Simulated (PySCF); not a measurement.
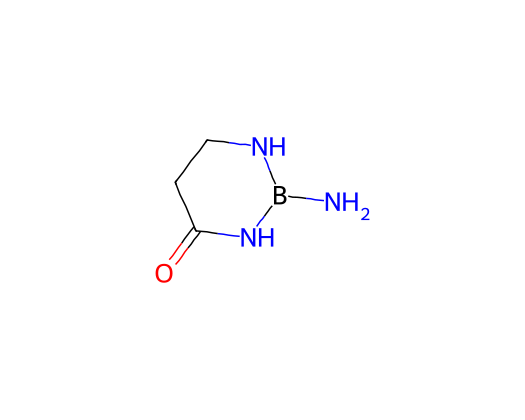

The computed structure is the end point of a GFN2-xTB optimisation. No frequency run is at hand to confirm it as a minimum. Level of theory: PBE0/def2-SVPD, gas phase (PySCF 2.14.0). Excitations: vertical, linear response.

Predict the main results.

The species is C3H8BN3O (`NB1NCCC(=O)N1`).
- dipole moment: 4.87 D
- HOMO energy (Kohn–Sham orbital): −6.92 eV
- LUMO energy (Kohn–Sham orbital): 0.00 eV
- HOMO–LUMO gap: 6.92 eV
- mean static polarisability: 73.7 bohr³
- lowest vertical singlet excitation: 5.41 eV
- its oscillator strength: 0.001
- brightest of the 8 lowest singlets: 7.12 eV
- its oscillator strength: 0.17

The geometry is semi-empirical. Around B such bond lengths and angles can be off by a tenth of an ångström or more and by several degrees, and values that hang on the shape move with them.

Time and hardware: the TDDFT PBE0/def2-SVPD run behind this (16 atoms in its input) took 53 s of wall time on one thread of Arm Neoverse V1, with a peak memory of 1 GiB. The host was shared, so the time is rough.
